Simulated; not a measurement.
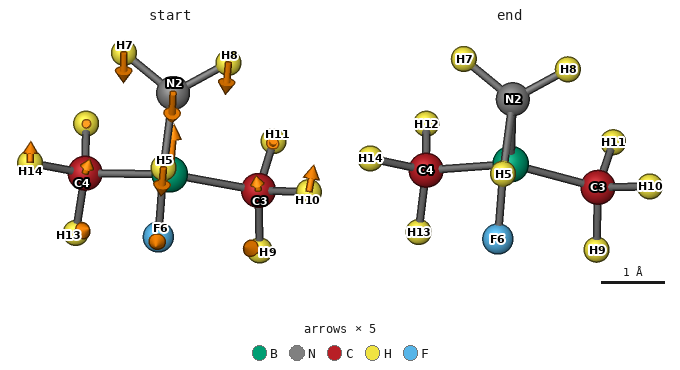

The structure of C2H9BFN (coarse preliminary run) before (left) and after (right) a relaxation, at one scale. The orange arrows give the displacements, 5 times their true length.

The picture is a ball-and-stick view, seen from a free direction.

The reaction that was planned forms B1–F6, N2–H5 and breaks B1–N2, H5–F6 (atoms numbered from 1 in input order).

Theory: RKS PBE0-D4/def2-SVP, partitioned rational-function steps on a Bofill-updated Hessian.

Summarise the run.

Answer. The largest move after the best rigid fit is that of the B atom, 0.17 Å. Largest moves by element: B 0.17 Å, N 0.14 Å, H 0.12 Å, F 0.09 Å, C 0.06 Å. Among the contacts that change: B–N 1.802 → 1.527 Å, B–F 1.682 → 1.849 Å, F–H 1.207 → 1.098 Å, B–H 1.822 → 1.735 Å. Among the angles between lasting bonds that change: C–B–C 124.8° → 122.3°. The run took roughly 90 core-seconds on a shared host.
